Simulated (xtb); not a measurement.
# Energy and gradient calculation of CH7Ge2O (charge +1)

CH7Ge2O, charge +1, computed with GFN2-xTB (xtb 6.7.1).

The geometry is that of the parent species in another charge or spin state. The geometry comes from this level: GFN2-xTB.

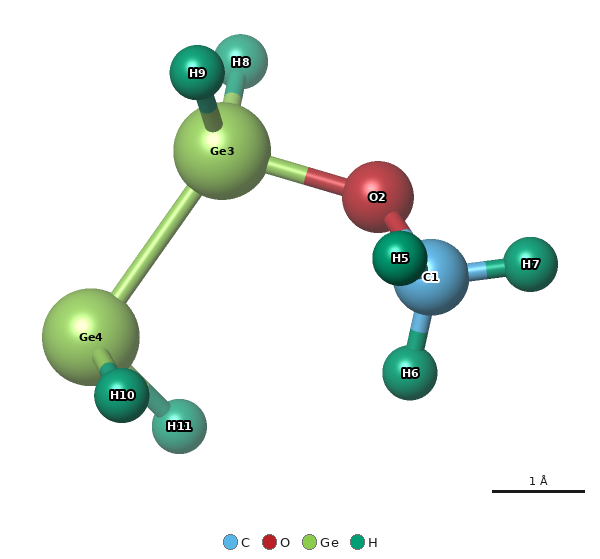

Figure 1. The input geometry (ball-and-stick view, seen at a tilt; atoms are numbered from 1 in the order of the input). Sticks mark near contacts. Bond lengths as drawn: C–H 1.09 Å, C–O 1.40 Å, Ge–Ge 2.49 Å, Ge–H 1.52 to 1.58 Å and Ge–O 1.77 Å.

Input (input.xyz)
```
11
start
C     -0.142600     1.620540     0.227570
O     -0.875440     0.500010     0.652410
Ge    -0.310030    -1.172860     0.786180
Ge     0.594030    -1.895920    -1.413270
H      0.854200     1.652420     0.673930
H     -0.042120     1.629800    -0.860980
H     -0.697420     2.508530     0.535470
H     -1.600300    -1.724390     1.374190
H      0.739950    -1.176720     1.925670
H      1.795450    -0.877630    -1.512410
H     -0.315730    -1.063790    -2.388750
```

Launch command:
```bash
xtb --grad -c 1 --gfn2 --json -- input.xyz > xtb.out 2> xtb.err
```

The program's output
```
* xtb version 6.7.1
   ID    Z sym.   atoms
    1    6 C      1
    2    8 O      2
    3   32 Ge     3, 4
    4    1 H      5-11

           -------------------------------------------------
          |                Calculation Setup                |
           -------------------------------------------------

          program call               : xtb --grad -c 1 --gfn2 --json -- input.xyz
          coordinate file            : input.xyz
          omp threads                :                     1

           -------------------------------------------------
          |                 G F N 2 - x T B                 |
           -------------------------------------------------

      * Hamiltonian:
        H0-scaling (s, p, d)           1.850000    2.230000    2.230000
        zeta-weighting                 0.500000
      * Dispersion:
        s8                             2.700000
        a1                             0.520000
        a2                             5.000000
        s9                             5.000000
      * Repulsion:
        kExp                           1.500000    1.000000
        rExp                           1.000000
      * Coulomb:
        alpha                          2.000000
        third order                    shell-resolved
        anisotropic                    true
        a3                             3.000000
        a5                             4.000000
        cn-shift                       1.200000
        cn-exp                         4.000000
        max-rad                        5.000000

          ...................................................
          :                      SETUP                      :
          :.................................................:
          :  # basis functions                  35          :
          :  # atomic orbitals                  33          :
          :  # shells                           17          :
          :  # electrons                        24          :
          :  max. iterations                   250          :
          :  Hamiltonian                  GFN2-xTB          :
          :  restarted?                      false          :
          :  GBSA solvation                  false          :
          :  PC potential                    false          :
          :  electronic temp.          300.0000000     K    :
          :  accuracy                    1.0000000          :
          :  -> integral cutoff          0.2500000E+02      :
          :  -> integral neglect         0.1000000E-07      :
          :  -> SCF convergence          0.1000000E-05 Eh   :
          :  -> wf. convergence          0.1000000E-03 e    :
          :  Broyden damping             0.4000000          :
          :  net charge                          1          :
          :  unpaired electrons                  0          :
          ...................................................

 iter      E             dE          RMSdq      gap      omega  full diag
   1    -12.8269062 -0.128269E+02  0.738E+00    0.45       0.0  T
   2    -12.9206677 -0.937615E-01  0.118E+01    1.58       1.0  T
   3    -13.0687753 -0.148108E+00  0.972E+00    1.41       1.0  T
   4    -13.1489609 -0.801856E-01  0.681E+00    1.37       1.0  T
   5    -13.0762653  0.726956E-01  0.527E+00    0.60       1.0  T
   6    -13.2162322 -0.139967E+00  0.149E+00    1.22       1.0  T
   7    -13.2235249 -0.729278E-02  0.118E+00    1.22       1.0  T
   8    -13.2235282 -0.326305E-05  0.117E+00    1.21       1.0  T
   9    -13.2256030 -0.207477E-02  0.669E-01    1.19       1.0  T
  10    -13.2265747 -0.971768E-03  0.347E-01    1.17       1.0  T
  11    -13.2268069 -0.232182E-03  0.204E-01    1.16       1.0  T
  12    -13.2269192 -0.112259E-03  0.245E-02    1.15       1.2  T
  13    -13.2269209 -0.174063E-05  0.419E-03    1.15       7.2  T
  14    -13.2269209  0.156768E-07  0.514E-03    1.15       5.9  T
  15    -13.2269210 -0.557965E-07  0.179E-03    1.15      16.8  T
  16    -13.2269210 -0.735474E-08  0.105E-03    1.15      28.7  T
  17    -13.2269210 -0.297741E-08  0.217E-04    1.15     139.2  T
  18    -13.2269210 -0.130489E-09  0.358E-05    1.15     842.0  T

   *** convergence criteria satisfied after 18 iterations ***

         #    Occupation            Energy/Eh            Energy/eV
      -------------------------------------------------------------
         1        2.0000           -0.8973488             -24.4181
       ...           ...                  ...                  ...
         6        2.0000           -0.7139604             -19.4279
         7        2.0000           -0.7102314             -19.3264
         8        2.0000           -0.6366210             -17.3233
         9        2.0000           -0.6283409             -17.0980
        10        2.0000           -0.6230927             -16.9552
        11        2.0000           -0.6122201             -16.6594
        12        2.0000           -0.6035231             -16.4227 (HOMO)
        13                         -0.5613216             -15.2743 (LUMO)
        14                         -0.4036009             -10.9825
        15                         -0.3772771             -10.2662
        16                         -0.3752873             -10.2121
        17                         -0.3124880              -8.5032
       ...                                ...                  ...
        33                          1.0270152              27.9465
      -------------------------------------------------------------
                  HL-Gap            0.0422015 Eh            1.1484 eV
             Fermi-level           -0.5824223 Eh          -15.8485 eV

 SCC (total)                   0 d,  0 h,  0 min,  0.005 sec
 SCC setup                      ...        0 min,  0.000 sec (  1.244%)
 Dispersion                     ...        0 min,  0.000 sec (  0.636%)
 classical contributions        ...        0 min,  0.000 sec (  0.221%)
 integral evaluation            ...        0 min,  0.001 sec ( 13.939%)
 iterations                     ...        0 min,  0.003 sec ( 58.027%)
 molecular gradient             ...        0 min,  0.001 sec ( 25.022%)
 printout                       ...        0 min,  0.000 sec (  0.794%)

         :::::::::::::::::::::::::::::::::::::::::::::::::::::
         ::                     SUMMARY                     ::
         :::::::::::::::::::::::::::::::::::::::::::::::::::::
         :: total energy             -13.148393539375 Eh    ::
         :: gradient norm              0.055214007189 Eh/a0 ::
         :: HOMO-LUMO gap              1.148361351483 eV    ::
         ::.................................................::
         :: SCC energy               -13.226909239919 Eh    ::
         :: -> isotropic ES            0.075824069081 Eh    ::
         :: -> anisotropic ES         -0.000898171126 Eh    ::
         :: -> anisotropic XC          0.004291558532 Eh    ::
         :: -> dispersion             -0.005554238605 Eh    ::
         :: repulsion energy           0.078515700544 Eh    ::
         :: add. restraining           0.000000000000 Eh    ::
         :: total charge               1.000000000000 e     ::
         :::::::::::::::::::::::::::::::::::::::::::::::::::::

           -------------------------------------------------
          |                Property Printout                |
           -------------------------------------------------

    * Orbital Energies and Occupations

         #    Occupation            Energy/Eh            Energy/eV
      -------------------------------------------------------------
         1        2.0000           -0.8973488             -24.4181
         2        2.0000           -0.8696762             -23.6651
         3        2.0000           -0.8457828             -23.0149
         4        2.0000           -0.7819589             -21.2782
         5        2.0000           -0.7197968             -19.5867
         6        2.0000           -0.7139604             -19.4279
         7        2.0000           -0.7102314             -19.3264
         8        2.0000           -0.6366210             -17.3233
         9        2.0000           -0.6283409             -17.0980
        10        2.0000           -0.6230927             -16.9552
        11        2.0000           -0.6122201             -16.6594
        12        2.0000           -0.6035231             -16.4227 (HOMO)
        13                         -0.5613216             -15.2743 (LUMO)
        14                         -0.4036009             -10.9825
        15                         -0.3772771             -10.2662
        16                         -0.3752873             -10.2121
        17                         -0.3124880              -8.5032
        18                         -0.2775368              -7.5522
        19                         -0.2437758              -6.6335
        20                         -0.1923864              -5.2351
        21                         -0.1687931              -4.5931
        22                         -0.1371647              -3.7324
        23                         -0.0454048              -1.2355
       ...                                ...                  ...
        33                          1.0270152              27.9465
      -------------------------------------------------------------
                  HL-Gap            0.0422015 Eh            1.1484 eV
             Fermi-level           -0.5824223 Eh          -15.8485 eV

     #   Z          covCN         q      C6AA      α(0)
     1   6 C        3.661     0.012    20.652     6.520
     2   8 O        1.629    -0.235    17.926     5.715
     3  32 Ge       3.593     0.271   166.900    23.231
     4  32 Ge       2.745     0.336   212.752    28.430
     5   1 H        0.924     0.081     1.969     2.194
     6   1 H        0.924     0.097     1.815     2.107
     7   1 H        0.924     0.131     1.529     1.934
     8   1 H        0.933     0.118     1.630     1.996
     9   1 H        0.924     0.110     1.693     2.035
    10   1 H        0.911     0.032     2.556     2.501
    11   1 H        0.914     0.047     2.363     2.404

 Mol. C6AA /au·bohr⁶  :       2083.488140
 Mol. C8AA /au·bohr⁸  :     115063.289022
 Mol. α(0) /au        :         79.067395

Wiberg/Mayer (AO) data.
largest (>0.10) Wiberg bond orders for each atom

 ---------------------------------------------------------------------------
     #   Z sym  total        # sym  WBO       # sym  WBO       # sym  WBO
 ---------------------------------------------------------------------------
     1   6 C    3.911 --     5 H    0.971     2 O    0.971     6 H    0.942
                             7 H    0.937
     2   8 O    2.490 --     3 Ge   1.279     1 C    0.971
     3  32 Ge   3.486 --     2 O    1.279     8 H    0.729     9 H    0.706
                             4 Ge   0.458    11 H    0.121    10 H    0.111
     4  32 Ge   2.390 --    10 H    0.818    11 H    0.801     3 Ge   0.458
     5   1 H    0.993 --     1 C    0.971
     6   1 H    0.991 --     1 C    0.942
     7   1 H    0.983 --     1 C    0.937
     8   1 H    0.986 --     3 Ge   0.729
     9   1 H    0.988 --     3 Ge   0.706
    10   1 H    0.999 --     4 Ge   0.818     3 Ge   0.111
    11   1 H    0.998 --     4 Ge   0.801     3 Ge   0.121
 ---------------------------------------------------------------------------

Topologies differ in total number of bonds
Writing topology from bond orders to xtbtopo.mol

molecular dipole:
                 x           y           z       tot (Debye)
 q only:        0.435      -1.598      -0.297
   full:        0.666      -2.162      -0.646       5.980
molecular quadrupole (traceless):
                xx          xy          yy          xz          yz          zz
 q only:       -7.457      -0.573       7.954      -1.969       1.824      -0.497
  q+dip:       -8.531      -2.639      11.106      -0.832       5.487      -2.576
   full:       -9.850      -2.688      12.092      -1.854       6.602      -2.243

           -------------------------------------------------
          | TOTAL ENERGY              -13.148393539375 Eh   |
          | GRADIENT NORM               0.055214007189 Eh/α |
          | HOMO-LUMO GAP               1.148361351483 eV   |
           -------------------------------------------------

------------------------------------------------------------------------
------------------------------------------------------------------------
 total:
 *  cpu-time:     0 d,  0 h,  0 min,  0.011 sec
 * ratio c/w:     1.000 speedup
 SCF:
 *  cpu-time:     0 d,  0 h,  0 min,  0.005 sec
 * ratio c/w:     1.000 speedup
```

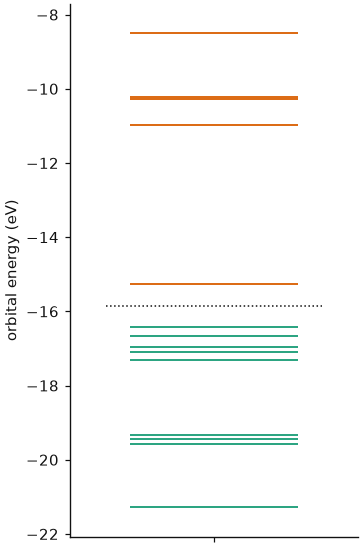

Figure 2. Orbital energies near the frontier; the dotted line parts filled from empty levels, and levels within 0.02 eV of each other stand side by side. Highest filled −16.42 eV, lowest empty −15.27 eV, 1.15 eV apart.

Key numbers

| quantity | value |
| --- | --- |
| outcome | converged |
| electrons treated | 24 |
| total energy | −13.148394 hartree |
| dispersion energy | −0.005554 hartree |
| basis functions | 35 |
| largest force | 2.074 eV/Å |
| HOMO | −16.42 eV |
| LUMO | −15.27 eV |
| hardware | 1 thread of Intel Xeon (Granite Rapids), 96 GiB of memory available, shared host |
| peak memory | 0.068 GiB |
